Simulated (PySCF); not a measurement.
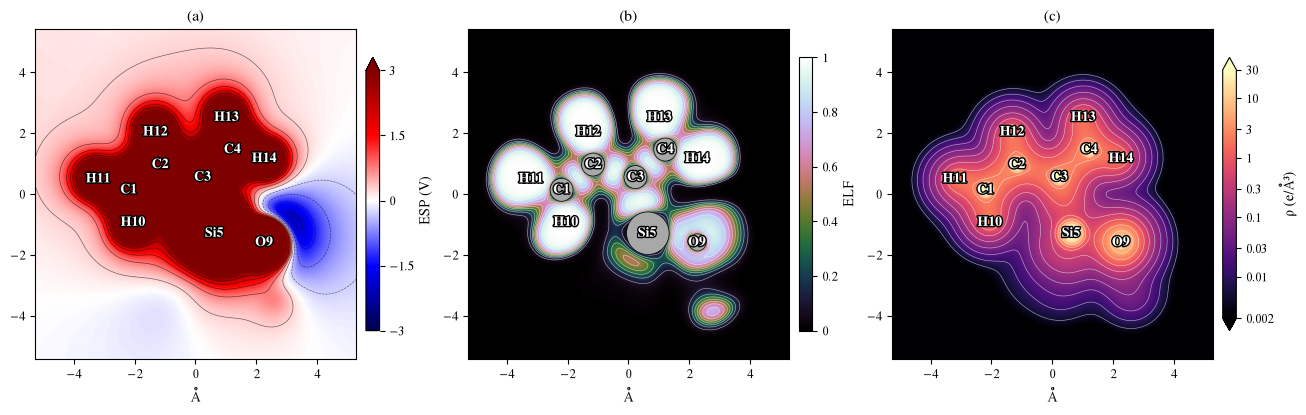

Figure 1: C$_{6}$H$_{11}$OPSi. (a) molecular electrostatic potential; (b) electron localisation function; (c) total electron density on the plane of atoms C2, C1 and H11. Grey discs cover the atomic cores in the ELF map.

Geometry: GFN2-xTB.

Theory: PySCF 2.14.0, PBE0/pcSseg-1, SCF density, gas phase, non-relativistic.

```csv
atom,x (Å),y (Å),z (Å)
C,2.5357,0.3846,0.7499
C,2.2222,-0.4076,-0.2673
C,0.8677,-0.7007,-0.7023
C,0.6453,-1.4452,-1.7884
Si,-0.5836,-0.0656,0.3424
P,-0.5088,-0.6751,2.5110
C,-1.2495,1.6953,-0.0087
C,-2.4425,0.9442,-0.5901
O,-2.0605,-0.4092,-0.3525
H,1.7807,0.8761,1.3429
H,3.5592,0.5737,1.0257
H,3.0101,-0.8797,-0.8424
H,1.4538,-1.8447,-2.3826
H,-0.3538,-1.6728,-2.1176
H,0.6392,-1.4310,2.3689
H,-1.3370,-1.7686,2.3299
H,-1.5032,2.3050,0.8516
H,-0.7193,2.3022,-0.7337
H,-2.5761,1.0908,-1.6625
H,-3.3848,1.1391,-0.0770
```

Question: What do the fields say about this system?

Answer:
- The plane passes through C, Si, O and H nuclei.
- C–C (1.33 Å): ρ is about 2.3 e/Å³ halfway; the ELF peaks at about 0.95 between the atoms; a multiple bond.
- Si–O (1.67 Å): ρ is about 1.1 e/Å³ halfway; the ELF peaks at about 0.85 between the atoms (a shared but strongly polarised pair).
- C–Si (1.90 Å): ρ at the midpoint is about 0.93 e/Å³; the ELF peaks at about 0.95 between the atoms, as expected for a shared electron pair.
- C–H (1.08 Å): ρ at the midpoint is about 2.1 e/Å³; the ELF climbs to about 1 towards the hydrogen, as it does in any bond to H: a covalent bond by its length.
- C–C (1.45 Å): the density is about 1.9 e/Å³ at the midpoint; the ELF peaks at about 0.95 between the atoms; localised, covalent bonding.
- The ELF also peaks beside O9, away from the bonds: lone-pair regions.
- Outside the dense part of the molecule the potential is most negative (−2.0 V) near O9.

The PBE0/pcSseg-1 NMR shielding run behind this (20 atoms in its input) took 82 s of wall time on one thread of Intel Xeon Platinum 8259CL, with a peak memory of 1.1 GiB. The host was shared, so the time is rough.
